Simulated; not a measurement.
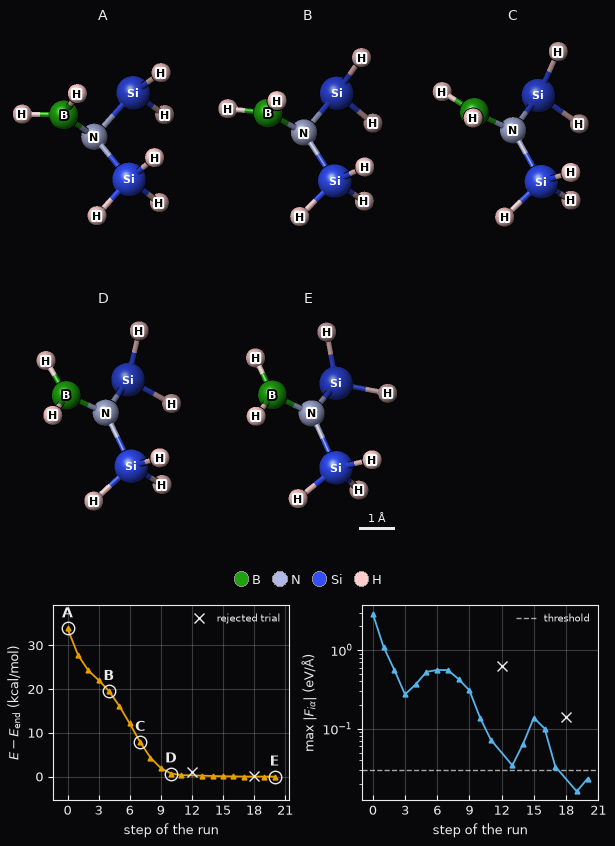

Frames of a relaxation of BSi$_{2}$NH$_{7}$ (multiplicity 2) (coarse preliminary run), marked on the history of the run. Style: ball-and-stick. Shown at a tilt.

The start comes from a force field.

Level of theory: UKS PBE-D4/def2-SVP.

Input
```yaml
crystal:
  periodic: [false, false, false]
  atoms:
    - {symbol: B, position_ang: [-0.079500, 1.536300, 0.555700]}
    - {symbol: N, position_ang: [-0.712200, 0.184300, 0.341000]}
    - {symbol: Si, position_ang: [-1.183100, 0.026200, -1.401800]}
    - {symbol: Si, position_ang: [0.658400, -0.994700, 0.688400]}
    - {symbol: H, position_ang: [-0.624400, 2.307000, 1.306500]}
    - {symbol: H, position_ang: [0.820600, 1.959000, -0.066900]}
    - {symbol: H, position_ang: [-1.705100, -1.302400, -1.625000]}
    - {symbol: H, position_ang: [0.074300, 0.227100, -2.246300]}
    - {symbol: H, position_ang: [0.077100, -2.349400, 0.510700]}
    - {symbol: H, position_ang: [1.004900, -0.879300, 2.120100]}
    - {symbol: H, position_ang: [1.734500, -0.770900, -0.161900]}
basis:
  gaussian: {orbitals: def2-SVP}
magnetization: {spin_polarized: true, initial_magnetization: 1}
hamiltonian: {xc: pbe, dispersion: d4}
relax: {f_tol: 0.03, max_steps: 200}
```

Run as
```bash
dft run in.yaml --threads 4 --pin off --events-out ev --progress --plain --max-ram 10444MiB
```

Question: Describe the path.

Answer: After 18 accepted moves (20 points after the start) the energy has fallen by 33.9 kcal/mol. Largest force component: 2.9 eV/Å at the start, 0.023 eV/Å at the end. The line search rejected the trial steps at points 12, 18 of the run, counted from 0. H8 moves most after the best rigid fit: 1.83 Å. Largest moves by element: H 1.83 Å, N 0.63 Å, Si 0.34 Å, B 0.18 Å. Among the contacts that change: Si4–H11 1.390 → 1.503 Å, B1–N2 1.508 → 1.424 Å, Si3–H7 1.445 → 1.511 Å, N2–Si4 1.841 → 1.793 Å. Bond angles that change, for instance: B1–N2–Si4 103.6° → 119.3°, B1–N2–Si3 108.9° → 120.8°, Si3–N2–Si4 108.6° → 119.8°. Cost: 35 s on 4 threads of Arm Neoverse V1, with other jobs on the host. From step 0 to 4: H8 moves most (0.58 Å), energy −14.3 kcal/mol. From step 4 to 7: H atoms move most (0.57 Å), energy −11.6 kcal/mol. From step 7 to 10: H5 moves most (0.60 Å), energy −7.21 kcal/mol. From step 10 to 20: H7 moves most (0.65 Å), energy −0.71 kcal/mol.
